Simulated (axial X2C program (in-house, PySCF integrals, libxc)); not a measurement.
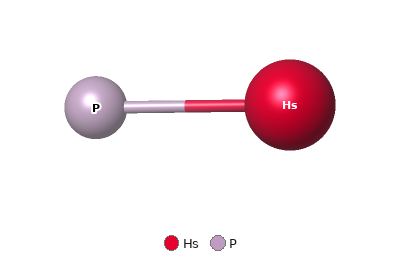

Figure 1. The molecule at the reference distance of 2.128 Å.

# Relativistic diatomic calculation for HsP⁻

HsP⁻, single determinant with Ω = 2. Level asked for: PW91, two-component X2C with atomic mean-field Coulomb and Gaunt terms, Hs dyall-acv3z, P dyall-av3z (cores contracted) (axial X2C program (in-house, PySCF integrals, libxc)).

**What the run reported**

- outcome: not converged in a step after the SCF shown
- hardware: 1 thread of Arm Neoverse V1, 24 GiB of memory available, shared host
- wall time: 2.7 s

**What went wrong**

The SCF whose log is shown converged, but a later step did not. The run therefore gave no full result.

**Input file**
```
{"zs": [108, 15], "q": -1, "bas": ["dyall-acv3z", "dyall-av3z"], "levels": ["PBE0", "HF", "PW91"], "cc": true, "r0": 2.27, "thr": -2.0, "nmax": 90, "npts": 10, "nst": 2, "ntry": 6}
```

The line is the task of a batch: nuclear charges, charge, bases, the levels to run, a first guess of the distance and further settings. This report covers PW91 with spin-orbit coupling. The log is that of the reference distance 2.128 Å.

Launched within a batch (the task file carries these settings):
```bash
python <driver script> task.json out
```

**The program's output**
```
two-component X2C + atomic mean field  PW91
basis functions 292  fitting functions 1322  grid points 5081
iter        total energy     max residual
   1     -43123.813960701     6.38e-01
   2     -43123.822103021     1.21e-02
   3     -43123.806596959     2.34e-02
   4     -43123.819687482     1.10e-02
   5     -43123.822722727     2.70e-03
   6     -43123.822919756     1.25e-03
   7     -43123.822965263     7.19e-05
   8     -43123.822965340     8.35e-05
   9     -43123.822965541     2.36e-05
  10     -43123.822965560     7.45e-06
  11     -43123.822965562     1.34e-06
converged
one-electron -58866.31473206  Coulomb 16091.36900799  exact exchange 0.00000000  xc functional -697.10206372  nuclear repulsion 402.85107222  atomic mean-field constant -54.62625000
```

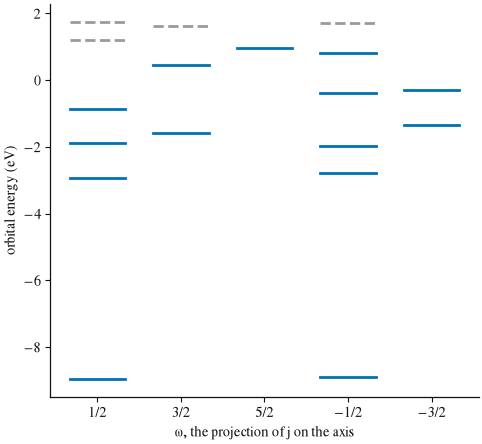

Figure 2. Orbital energies near the frontier at 2.13 Å, filled (solid) and empty (dashed). The highest filled spinor (5/2; 95 % Hs d, 2 % P d) lies at 0.97 eV, the lowest empty one (1/2; 37 % Hs p, 26 % Hs d) at 1.22 eV. A filled level above zero is held only by the finite basis .
